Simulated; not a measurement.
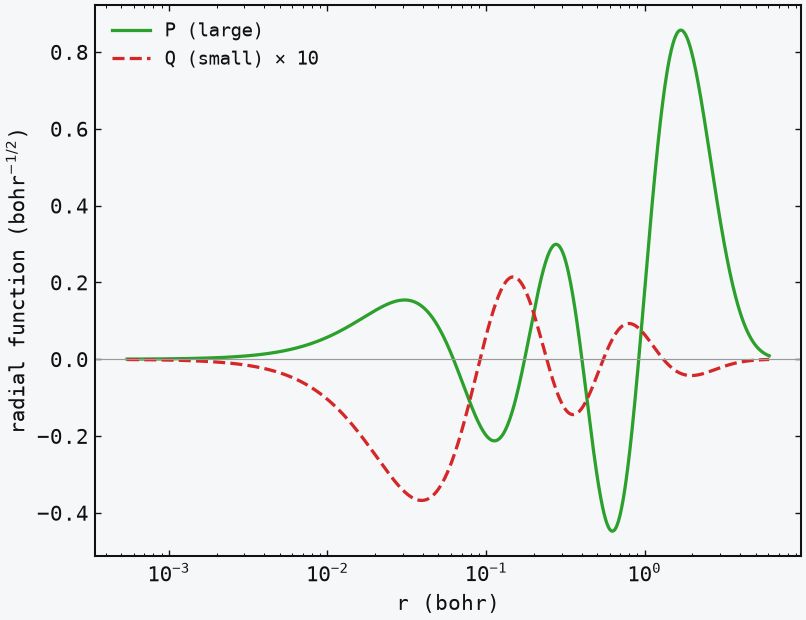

The U²⁺ ion; electrons: [Rn] 5f4 (open shells shared over both j by 2j + 1). Theory: Dirac Kohn-Sham, PBE, spin-unpolarised, spherical densities, finite nucleus (computed with the in-house radial solver).

```
Z 92
configuration [Rn] 5f4
relativity Dirac
functional pbe,pbe
spin unpolarised
j_filling average
nucleus finite rms 5.8571 fm
c 137.035999084
```

The plot shows the large and small radial components of the 6p3/2 spinor.

**Read the plot.**

The spinor has κ = −2: the large component has l = 1 and 4 radial nodes (r = 0.0623, 0.175, 0.402 and 0.917 bohr), the small one has l = 2. The small component carries 0.017 % of the norm; ⟨r⟩ = 1.91 bohr and the eigenvalue is −31.9 eV.

The run behind this took 0.22 s of wall time on one thread (processor not recorded).
